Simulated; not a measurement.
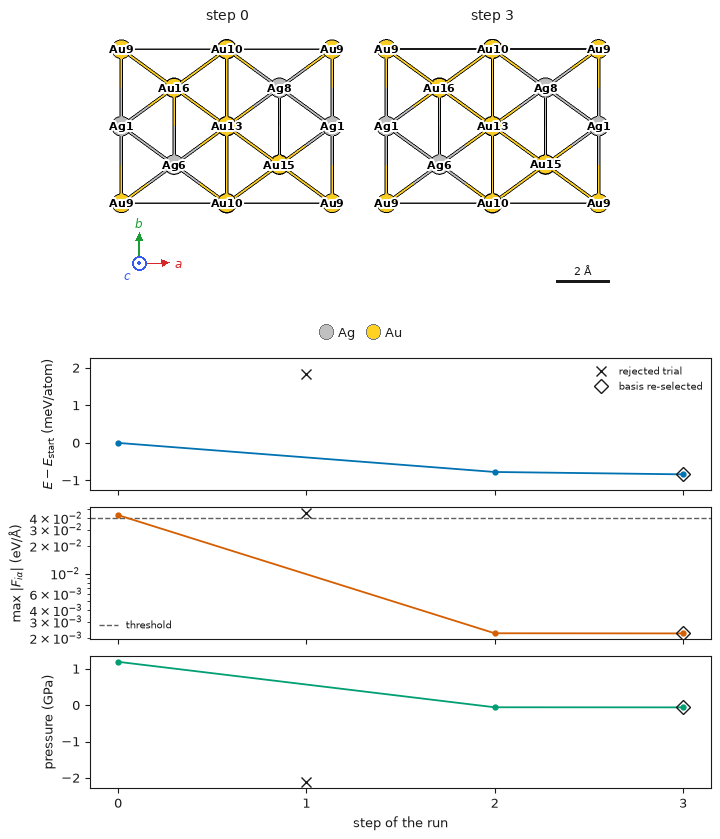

First and last geometry of a relaxation of a crystal of AgAu (a generated structure, set up in P4_222) (coarse preliminary run), with the history of the run. The picture is a ball-and-stick view of the cell of the calculation, seen along the c axis.

Case: elements placed on the bcc lattice at random, relaxed further on a centred mesh.

Computed with DFT PBE, scalar-relativistic, plane waves, PAW. (plane-wave cutoff 420 eV; k-point mesh 2 × 3 × 3; occupations gaussian; smearing width 0.1 eV; no spin polarisation; cell and atoms relaxed; force threshold 0.04 eV/Å; at most 25 steps)

> Did the run converge, and what did it change?

It converged. The largest moves relative to the cell, 0.008 Å, are those of Au atoms. By element the largest moves are Au 0.008 Å, Ag 0.002 Å. The volume changes by +1.0 %, with a 8.098 → 8.154 Å (+0.7 %), b = c 5.917 → 5.928 Å (+0.2 %). Among the contacts that change: Au–Au 2.913 → 2.931 Å, Ag–Au 2.913 → 2.927 Å, Ag–Ag 2.911 → 2.924 Å, Ag–Au 2.962 → 2.974 Å. The space group stays P4_222 (No. 93). The energy falls by 0.8 meV per atom in 1 accepted move (3 points after the start). Largest force component: 0.043 eV/Å at the start, 0.0022 eV/Å at the end. The pressure goes from 1.19 to −0.06 GPa. The line search rejected the trial step at point 1 of the run. At 1 point the geometry stayed and the basis and grid were re-selected for the new cell (energy shift of 0.1 meV per atom at most each time). The run took 20 s on 4 threads of AMD EPYC 9R45 96-Core Processor (Zen 5), with other jobs on the host, peak memory 1.5 GiB.

Limits of the set-up: the k-point mesh is coarse for a cell with partly filled bands.
